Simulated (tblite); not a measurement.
**Geometry relaxation of C4H12OSi (part 1 of 4)**

System: C4H12OSi, SMILES CC(C)(C)[SiH2]O.
Method: GFN2-xTB geometry optimisation, gas phase (tblite 0.8.0).

It belongs to a series of runs on one base structure; here: H on Si replaced by tBu.

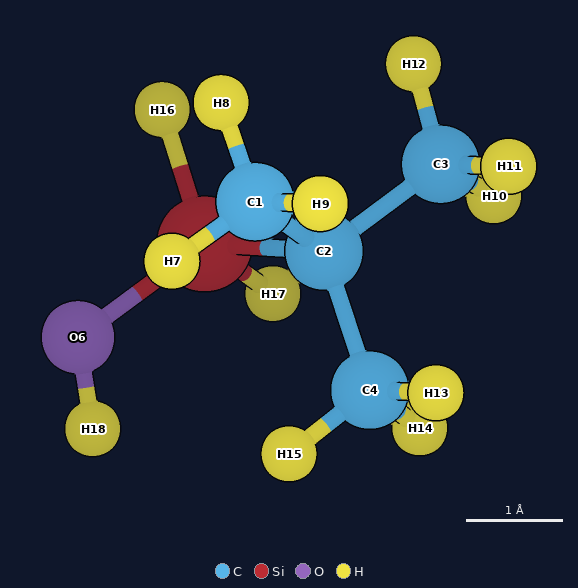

The structure as given in the input (ball-and-stick view, seen at a tilt; atoms are numbered from 1 in the order of the input). Bond lengths as drawn: C–C 1.54 to 1.55 Å, C–H 1.09 to 1.11 Å, C–Si 1.98 Å, H–O 0.97 Å, H–Si 1.48 Å and O–Si 1.66 Å.

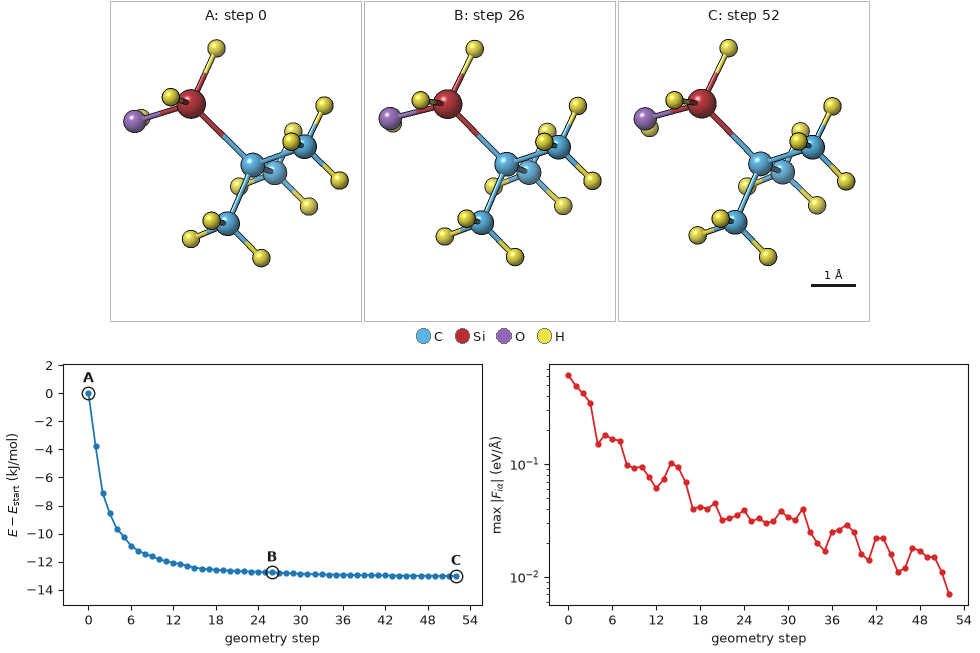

Frames of the relaxation (ball-and-stick view, seen at a tilt) above the curves, on which the letters mark them (steps are counted from 0).

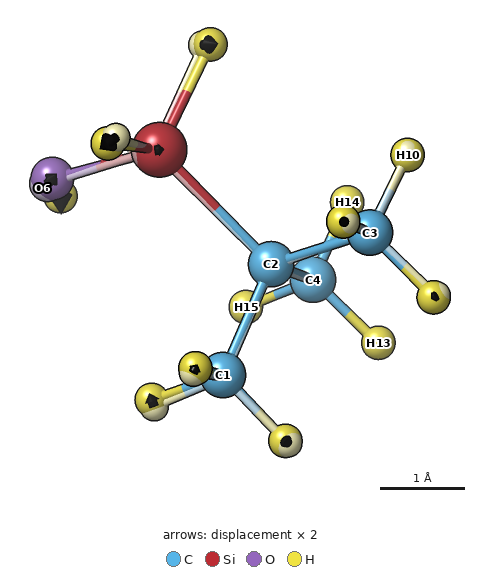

Start (faint) and end (solid) with the displacements as black arrows, magnified 2 times (ball-and-stick view, seen at a tilt). The two geometries are laid on each other by the best rigid fit. The largest move after the best rigid fit is that of H18, 0.24 Å. Largest moves by element: H 0.24 Å, O 0.09 Å, Si 0.06 Å, C 0.04 Å. Distances before and after: C2–Si5 1.979 → 1.919 Å, Si5–O6 1.659 → 1.627 Å, Si5–H16 1.484 → 1.456 Å, C3–H11 1.110 → 1.090 Å. Among the angles that change: O6–Si5–H16 109.9° → 101.1°, Si5–O6–H18 116.4° → 121.5°, O6–Si5–H17 107.6° → 110.3°. After 52 geometry steps the energy has fallen by 13.0 kJ/mol. Largest force component: 0.62 eV/Å at the start, 0.007 eV/Å at the end. (Atoms are counted from 1 in the order of the input.)

The input and output of the run follow.

The input:
```
{"job": {"kind": "relax", "xc": "GFN2-xTB", "basis": "xTB"}, "charge": 0, "multiplicity": 1}
C     -0.959700     0.884200     0.966900
C     -0.267900    -0.059700    -0.033800
C     -1.067700    -1.377100    -0.120000
C     -0.224200     0.612200    -1.424400
Si     1.564300    -0.456200     0.601700
O      2.471100     0.930000     0.693800
H     -0.435500     1.844600     1.054400
H     -1.026700     0.452100     1.974500
H     -1.985000     1.106200     0.639800
H     -0.626700    -2.078300    -0.826500
H     -2.102000    -1.176800    -0.468000
H     -1.150800    -1.881600     0.849200
H     -1.241100     0.823500    -1.765200
H      0.263100    -0.042000    -2.161800
H      0.324800     1.560600    -1.390200
H      1.497100    -1.104500     1.934800
H      2.208900    -1.348400    -0.390100
H      2.749300     1.317600    -0.146800
```

The first line tells a small driver script what to run in tblite; the rest is the geometry in Å.

Launch command:
```bash
OMP_NUM_THREADS=1 python <driver script> task.json out
```

The program's output:
```
step      E/eV     max force
  0    -558.49521    0.749
  1    -558.53413    0.583
  2    -558.56879    0.429
  3    -558.58390    0.400
  4    -558.59514    0.209
  5    -558.60118    0.248
  6    -558.60771    0.234
  7    -558.61139    0.183
  8    -558.61380    0.117
  9    -558.61580    0.101
 10    -558.61781    0.095
 11    -558.61934    0.089
 12    -558.62040    0.067
 13    -558.62140    0.094
 14    -558.62268    0.111
 15    -558.62396    0.095
 16    -558.62481    0.070
 17    -558.62525    0.042
 18    -558.62558    0.047
 19    -558.62595    0.055
 20    -558.62627    0.045
 21    -558.62651    0.034
 22    -558.62670    0.033
 23    -558.62693    0.051
 24    -558.62718    0.049
 25    -558.62741    0.040
 26    -558.62760    0.033
 27    -558.62779    0.034
 28    -558.62803    0.042
 29    -558.62829    0.040
 30    -558.62854    0.035
 31    -558.62875    0.036
 32    -558.62890    0.046
 33    -558.62905    0.033
 34    -558.62915    0.026
 35    -558.62922    0.021
 36    -558.62930    0.027
 37    -558.62941    0.029
 38    -558.62953    0.033
 39    -558.62963    0.028
 40    -558.62970    0.019
 41    -558.62975    0.016
 42    -558.62981    0.027
 43    -558.62988    0.030
 44    -558.62995    0.021
 45    -558.62999    0.016
 46    -558.63002    0.016
 47    -558.63006    0.023
 48    -558.63011    0.023
 49    -558.63016    0.020
 50    -558.63019    0.020
 51    -558.63020    0.016
 52    -558.63022    0.009
```

Trajectory as extended XYZ (Å, eV, eV/Å), 45 of the 53 frames kept, from step=0 to step=52:
```
18
Properties=species:S:1:pos:R:3:forces:R:3 step=0 energy=-558.49521
C    -0.9597    0.8842    0.9669   -0.1880   0.1300  -0.0120
C    -0.2679   -0.0597   -0.0338    0.6160  -0.2450   0.3490
C    -1.0677   -1.3771   -0.1200   -0.5240   0.3070  -0.1110
C    -0.2242    0.6122   -1.4244    0.0570  -0.1980   0.1980
Si    1.5643   -0.4562    0.6017   -0.4100   0.2810  -0.2350
O     2.4711    0.9300    0.6938   -0.2880  -0.5280  -0.4310
H    -0.4355    1.8446    1.0544   -0.0250  -0.3180  -0.0850
H    -1.0267    0.4521    1.9745    0.1090   0.0050  -0.3660
H    -1.9850    1.1062    0.6398    0.2070  -0.0820   0.0290
H    -0.6267   -2.0783   -0.8265    0.1090   0.1120   0.0500
H    -2.1020   -1.1768   -0.4680    0.4920  -0.0270   0.1680
H    -1.1508   -1.8816    0.8492    0.1550   0.2400  -0.1900
H    -1.2411    0.8235   -1.7652    0.1220  -0.0290  -0.0140
H     0.2631   -0.0420   -2.1618   -0.1850   0.1960   0.2600
H     0.3248    1.5606   -1.3902   -0.1350  -0.2360   0.0450
H     1.4971   -1.1045    1.9348    0.1410   0.4190  -0.3770
H     2.2089   -1.3484   -0.3901   -0.1050   0.1170   0.1710
H     2.7493    1.3176   -0.1468   -0.1460  -0.1450   0.5480
18
Properties=species:S:1:pos:R:3:forces:R:3 step=1 energy=-558.53413
C    -0.9624    0.8860    0.9667    0.0390  -0.0470  -0.0820
C    -0.2591   -0.0632   -0.0288    0.1720  -0.0880   0.1900
C    -1.0752   -1.3727   -0.1216    0.0680   0.1170  -0.0220
C    -0.2234    0.6093   -1.4216    0.0050  -0.1250   0.2650
Si    1.5585   -0.4522    0.5983   -0.3260   0.0780  -0.2140
O     2.4670    0.9224    0.6877   -0.3030  -0.4950  -0.0550
H    -0.4358    1.8400    1.0531    0.0210  -0.1820  -0.0690
H    -1.0251    0.4522    1.9692    0.0790  -0.0260  -0.2320
H    -1.9821    1.1051    0.6402    0.0690  -0.0600  -0.0390
H    -0.6251   -2.0767   -0.8258    0.0380   0.1710   0.0950
H    -2.0950   -1.1771   -0.4656    0.1260   0.0850   0.0410
H    -1.1486   -1.8781    0.8465    0.1090   0.2070  -0.1430
H    -1.2394    0.8231   -1.7654    0.1200  -0.0530   0.0350
H     0.2604   -0.0392   -2.1581   -0.1040   0.0850   0.1580
H     0.3229    1.5573   -1.3895   -0.0920  -0.1750   0.0540
H     1.4991   -1.0986    1.9294    0.1280   0.3980  -0.3260
H     2.2074   -1.3467   -0.3876   -0.1140   0.0990   0.1490
H     2.7472    1.3155   -0.1389   -0.0330   0.0110   0.1940
18
Properties=species:S:1:pos:R:3:forces:R:3 step=2 energy=-558.56879
C    -0.9627    0.8857    0.9643    0.1620  -0.1750  -0.1240
C    -0.2493   -0.0676   -0.0206   -0.3260   0.0850  -0.0820
C    -1.0774   -1.3670   -0.1231    0.4240   0.0140   0.0640
C    -0.2228    0.6042   -1.4124   -0.0430  -0.0330   0.2000
Si    1.5459   -0.4478    0.5903   -0.2070  -0.2690  -0.1630
O     2.4560    0.9041    0.6827   -0.0890  -0.1130   0.0820
H    -0.4354    1.8323    1.0505    0.0960   0.0060  -0.0530
H    -1.0220    0.4515    1.9597    0.0400  -0.0870  -0.0120
H    -1.9785    1.1027    0.6394   -0.0380  -0.0470  -0.1070
H    -0.6232   -2.0709   -0.8227    0.0410   0.1320   0.0370
H    -2.0875   -1.1749   -0.4631   -0.1560   0.1810  -0.0660
H    -1.1443   -1.8703    0.8409    0.0610   0.1040   0.0120
H    -1.2350    0.8214   -1.7645    0.0670  -0.0770   0.1040
H     0.2560   -0.0352   -2.1515    0.0010  -0.0640   0.0480
H     0.3192    1.5504   -1.3876   -0.0090  -0.0510   0.0880
H     1.5039   -1.0838    1.9171    0.0950   0.3190  -0.1810
H     2.2033   -1.3430   -0.3820   -0.1110   0.0260   0.0650
H     2.7452    1.3147   -0.1291   -0.0080   0.0490   0.0880
18
Properties=species:S:1:pos:R:3:forces:R:3 step=4 energy=-558.59514
C    -0.9585    0.8798    0.9580   -0.0120   0.0140   0.0340
C    -0.2544   -0.0678   -0.0187   -0.1470   0.0580  -0.1370
C    -1.0681   -1.3601   -0.1227   -0.0380  -0.0550   0.0010
C    -0.2239    0.5987   -1.3991   -0.0120   0.0590  -0.1240
Si    1.5267   -0.4555    0.5756   -0.0060  -0.0880  -0.0940
O     2.4434    0.8847    0.6817    0.0060   0.0610   0.0940
H    -0.4302    1.8258    1.0453    0.0870   0.0200  -0.0510
H    -1.0173    0.4460    1.9518    0.0190  -0.0970   0.0640
H    -1.9760    1.0980    0.6336   -0.0090  -0.0380  -0.0830
H    -0.6176   -2.0612   -0.8202    0.0940   0.0340  -0.0580
H    -2.0843   -1.1651   -0.4628   -0.0160   0.1090  -0.0240
H    -1.1373   -1.8595    0.8387    0.0420   0.0150   0.1220
H    -1.2295    0.8162   -1.7585   -0.0820  -0.0440   0.0840
H     0.2524   -0.0354   -2.1429    0.0470  -0.1230   0.0260
H     0.3162    1.5430   -1.3809    0.0510   0.0460   0.1160
H     1.5123   -1.0567    1.9004    0.0390   0.1430   0.0940
H     2.1948   -1.3405   -0.3760   -0.0440  -0.1510  -0.1310
H     2.7425    1.3160   -0.1150   -0.0200   0.0380   0.0690
18
Properties=species:S:1:pos:R:3:forces:R:3 step=5 energy=-558.60118
C    -0.9577    0.8785    0.9571   -0.0580   0.0600   0.0620
C    -0.2591   -0.0665   -0.0213    0.0260  -0.0020  -0.0600
C    -1.0664   -1.3594   -0.1226   -0.1540  -0.0450  -0.0160
C    -0.2244    0.5986   -1.3984   -0.0020   0.0530  -0.1570
Si    1.5217   -0.4596    0.5698    0.0460   0.0390  -0.0520
O     2.4403    0.8811    0.6836   -0.0150   0.0250   0.0640
H    -0.4269    1.8246    1.0429    0.0560  -0.0110  -0.0410
H    -1.0157    0.4425    1.9512    0.0150  -0.0680   0.0280
H    -1.9755    1.0959    0.6303    0.0090  -0.0230  -0.0470
H    -0.6142   -2.0580   -0.8208    0.0770   0.0150  -0.0560
H    -2.0838   -1.1602   -0.4633    0.0250   0.0520  -0.0050
H    -1.1345   -1.8565    0.8409    0.0340   0.0140   0.0880
H    -1.2299    0.8139   -1.7551   -0.1140  -0.0150   0.0370
H     0.2525   -0.0382   -2.1401    0.0400  -0.0970   0.0220
H     0.3165    1.5421   -1.3767    0.0450   0.0480   0.0940
H     1.5153   -1.0466    1.8981    0.0240   0.1020   0.1310
H     2.1916   -1.3431   -0.3773   -0.0300  -0.1810  -0.1670
H     2.7414    1.3172   -0.1100   -0.0250   0.0330   0.0750
18
Properties=species:S:1:pos:R:3:forces:R:3 step=6 energy=-558.60771
C    -0.9576    0.8780    0.9572   -0.0550   0.0550   0.0420
C    -0.2639   -0.0652   -0.0252    0.1670  -0.0560   0.0390
C    -1.0669   -1.3597   -0.1226   -0.1620  -0.0090  -0.0240
C    -0.2251    0.5995   -1.4004   -0.0020   0.0200  -0.1040
Si    1.5170   -0.4633    0.5622    0.0930   0.0910   0.0120
O     2.4362    0.8772    0.6874   -0.0060   0.0250  -0.0130
H    -0.4220    1.8230    1.0393    0.0090  -0.0400  -0.0180
H    -1.0136    0.4371    1.9510    0.0080  -0.0190  -0.0260
H    -1.9750    1.0932    0.6255    0.0200   0.0020   0.0030
H    -0.6088   -2.0539   -0.8226    0.0230   0.0050  -0.0250
H    -2.0833   -1.1535   -0.4641    0.0310  -0.0190   0.0080
H    -1.1308   -1.8526    0.8450    0.0150   0.0180   0.0140
H    -1.2327    0.8111   -1.7506   -0.1100   0.0210  -0.0280
H     0.2535   -0.0433   -2.1366    0.0200  -0.0410   0.0060
H     0.3179    1.5421   -1.3699    0.0200   0.0290   0.0420
H     1.5193   -1.0328    1.8981    0.0070   0.0730   0.1180
H     2.1873   -1.3499   -0.3823   -0.0370  -0.1660  -0.1600
H     2.7398    1.3196   -0.1030   -0.0410   0.0130   0.1140
18
Properties=species:S:1:pos:R:3:forces:R:3 step=7 energy=-558.61139
C    -0.9580    0.8782    0.9577   -0.0130   0.0100  -0.0020
C    -0.2648   -0.0650   -0.0273    0.1610  -0.0580   0.0660
C    -1.0687   -1.3603   -0.1229   -0.0750   0.0260  -0.0170
C    -0.2258    0.6005   -1.4032   -0.0110  -0.0120  -0.0180
Si    1.5161   -0.4648    0.5580    0.1160   0.0520   0.0410
O     2.4339    0.8757    0.6899   -0.0110   0.0000   0.0000
H    -0.4188    1.8216    1.0369   -0.0170  -0.0440   0.0020
H    -1.0123    0.4335    1.9507    0.0000   0.0130  -0.0510
H    -1.9746    1.0917    0.6226    0.0220   0.0170   0.0300
H    -0.6053   -2.0513   -0.8240   -0.0240   0.0020   0.0040
H    -2.0832   -1.1496   -0.4647    0.0100  -0.0530   0.0090
H    -1.1283   -1.8501    0.8478   -0.0030   0.0180  -0.0390
H    -1.2364    0.8097   -1.7483   -0.0590   0.0320  -0.0540
H     0.2546   -0.0474   -2.1347   -0.0020   0.0080  -0.0070
H     0.3191    1.5427   -1.3651   -0.0100   0.0000  -0.0050
H     1.5217   -1.0231    1.9004    0.0010   0.0650   0.0780
H     2.1839   -1.3571   -0.3883   -0.0610  -0.1160  -0.1120
H     2.7382    1.3214   -0.0971   -0.0240   0.0390   0.0740
18
Properties=species:S:1:pos:R:3:forces:R:3 step=8 energy=-558.61380
C    -0.9582    0.8782    0.9578    0.0320  -0.0320  -0.0360
C    -0.2632   -0.0657   -0.0277    0.0830  -0.0320   0.0430
C    -1.0706   -1.3603   -0.1232    0.0250   0.0370  -0.0060
C    -0.2265    0.6009   -1.4053   -0.0160  -0.0290   0.0460
Si    1.5180   -0.4653    0.5562    0.0980  -0.0280   0.0400
O     2.4324    0.8751    0.6920    0.0120   0.0110   0.0100
H    -0.4171    1.8201    1.0355   -0.0230  -0.0290   0.0160
H    -1.0115    0.4314    1.9498   -0.0050   0.0250  -0.0470
H    -1.9741    1.0910    0.6213    0.0190   0.0200   0.0350
H    -0.6037   -2.0496   -0.8248   -0.0540   0.0000   0.0200
H    -2.0834   -1.1480   -0.4650   -0.0150  -0.0560   0.0040
H    -1.1270   -1.8482    0.8489   -0.0180   0.0110  -0.0600
H    -1.2397    0.8094   -1.7478    0.0050   0.0260  -0.0500
H     0.2554   -0.0499   -2.1337   -0.0190   0.0410  -0.0140
H     0.3197    1.5432   -1.3623   -0.0330  -0.0240  -0.0350
H     1.5233   -1.0158    1.9034    0.0030   0.0620   0.0440
H     2.1804   -1.3637   -0.3942   -0.0820  -0.0620  -0.0560
H     2.7369    1.3235   -0.0924   -0.0120   0.0570   0.0470
18
Properties=species:S:1:pos:R:3:forces:R:3 step=9 energy=-558.61580
C    -0.9577    0.8776    0.9572    0.0580  -0.0510  -0.0470
C    -0.2604   -0.0668   -0.0273   -0.0020  -0.0010   0.0030
C    -1.0715   -1.3596   -0.1237    0.0850   0.0310   0.0020
C    -0.2273    0.6008   -1.4060   -0.0120  -0.0310   0.0720
Si    1.5215   -0.4663    0.5555    0.0590  -0.0790   0.0240
O     2.4316    0.8751    0.6939    0.0270   0.0040   0.0330
H    -0.4161    1.8185    1.0347   -0.0150  -0.0070   0.0220
H    -1.0110    0.4303    1.9483   -0.0070   0.0220  -0.0250
H    -1.9733    1.0910    0.6209    0.0190   0.0150   0.0260
H    -0.6035   -2.0483   -0.8251   -0.0620  -0.0090   0.0200
H    -2.0839   -1.1479   -0.4652   -0.0230  -0.0430   0.0010
H    -1.1263   -1.8467    0.8486   -0.0260  -0.0010  -0.0530
H    -1.2422    0.8097   -1.7484    0.0570   0.0110  -0.0300
H     0.2556   -0.0510   -2.1333   -0.0300   0.0570  -0.0190
H     0.3195    1.5431   -1.3607   -0.0450  -0.0350  -0.0510
H     1.5245   -1.0091    1.9068    0.0090   0.0550   0.0220
H     2.1761   -1.3702   -0.3999   -0.0920  -0.0180  -0.0080
H     2.7356    1.3264   -0.0879    0.0030   0.0800   0.0100
18
Properties=species:S:1:pos:R:3:forces:R:3 step=11 energy=-558.61934
C    -0.9543    0.8746    0.9542    0.0370  -0.0130  -0.0010
C    -0.2550   -0.0691   -0.0268   -0.0730   0.0220  -0.0450
C    -1.0706   -1.3569   -0.1247    0.0500  -0.0240   0.0020
C    -0.2291    0.5990   -1.4044    0.0150  -0.0030   0.0140
Si    1.5296   -0.4717    0.5549   -0.0420  -0.0400  -0.0050
O     2.4318    0.8743    0.6986    0.0500  -0.0240   0.0120
H    -0.4148    1.8151    1.0343    0.0190   0.0290   0.0210
H    -1.0103    0.4289    1.9443    0.0000  -0.0070   0.0280
H    -1.9703    1.0913    0.6214    0.0220  -0.0050  -0.0070
H    -0.6061   -2.0469   -0.8250   -0.0320  -0.0410  -0.0150
H    -2.0847   -1.1498   -0.4652    0.0000  -0.0010   0.0010
H    -1.1264   -1.8440    0.8458   -0.0240  -0.0310   0.0040
H    -1.2432    0.8104   -1.7506    0.0740  -0.0180   0.0160
H     0.2541   -0.0498   -2.1334   -0.0210   0.0370  -0.0350
H     0.3166    1.5411   -1.3606   -0.0240  -0.0040  -0.0460
H     1.5278   -0.9930    1.9143    0.0210   0.0230   0.0080
H     2.1629   -1.3832   -0.4107   -0.0700   0.0240   0.0450
H     2.7331    1.3362   -0.0780   -0.0010   0.0770   0.0020
18
Properties=species:S:1:pos:R:3:forces:R:3 step=12 energy=-558.62040
C    -0.9524    0.8734    0.9533    0.0080   0.0170   0.0270
C    -0.2544   -0.0695   -0.0273   -0.0370   0.0070  -0.0270
C    -1.0694   -1.3565   -0.1250   -0.0060  -0.0430  -0.0020
C    -0.2292    0.5981   -1.4034    0.0240   0.0100  -0.0280
Si    1.5311   -0.4740    0.5547   -0.0610   0.0210  -0.0010
O     2.4329    0.8732    0.6999    0.0500  -0.0390  -0.0150
H    -0.4141    1.8145    1.0347    0.0270   0.0260   0.0160
H    -1.0100    0.4284    1.9434    0.0060  -0.0150   0.0330
H    -1.9686    1.0912    0.6215    0.0200  -0.0080  -0.0140
H    -0.6077   -2.0475   -0.8253   -0.0130  -0.0480  -0.0270
H    -2.0846   -1.1506   -0.4650    0.0120   0.0090   0.0020
H    -1.1269   -1.8437    0.8448   -0.0150  -0.0360   0.0210
H    -1.2417    0.8102   -1.7511    0.0320  -0.0180   0.0180
H     0.2529   -0.0483   -2.1342   -0.0050   0.0130  -0.0420
H     0.3150    1.5401   -1.3618   -0.0010   0.0230  -0.0310
H     1.5293   -0.9873    1.9166    0.0220   0.0100   0.0090
H     2.1570   -1.3866   -0.4129   -0.0510   0.0150   0.0400
H     2.7322    1.3411   -0.0745   -0.0140   0.0580   0.0210
18
Properties=species:S:1:pos:R:3:forces:R:3 step=13 energy=-558.62140
C    -0.9506    0.8727    0.9529   -0.0160   0.0350   0.0420
C    -0.2545   -0.0698   -0.0282    0.0100  -0.0120   0.0010
C    -1.0685   -1.3569   -0.1254   -0.0520  -0.0460  -0.0060
C    -0.2289    0.5976   -1.4030    0.0260   0.0170  -0.0550
Si    1.5311   -0.4755    0.5545   -0.0590   0.0730   0.0090
O     2.4349    0.8714    0.7007    0.0430  -0.0510  -0.0340
H    -0.4129    1.8145    1.0355    0.0280   0.0120   0.0120
H    -1.0097    0.4278    1.9432    0.0130  -0.0150   0.0270
H    -1.9668    1.0911    0.6213    0.0160  -0.0050  -0.0150
H    -0.6095   -2.0489   -0.8260    0.0020  -0.0470  -0.0280
H    -2.0843   -1.1512   -0.4648    0.0170   0.0120   0.0020
H    -1.1277   -1.8443    0.8442   -0.0050  -0.0350   0.0250
H    -1.2397    0.8097   -1.7512   -0.0190  -0.0120   0.0110
H     0.2519   -0.0467   -2.1358    0.0130  -0.0100  -0.0450
H     0.3135    1.5398   -1.3636    0.0220   0.0430  -0.0160
H     1.5311   -0.9822    1.9188    0.0190   0.0010   0.0070
H     2.1508   -1.3892   -0.4139   -0.0320   0.0020   0.0290
H     2.7311    1.3465   -0.0711   -0.0260   0.0390   0.0340
```

Timing: the GFN2-xTB geometry optimisation behind this (18 atoms in its input) took 0.53 s of wall time on one thread of Arm Neoverse N1, with a peak memory of 0.18 GiB. The host was shared, so the time is rough.
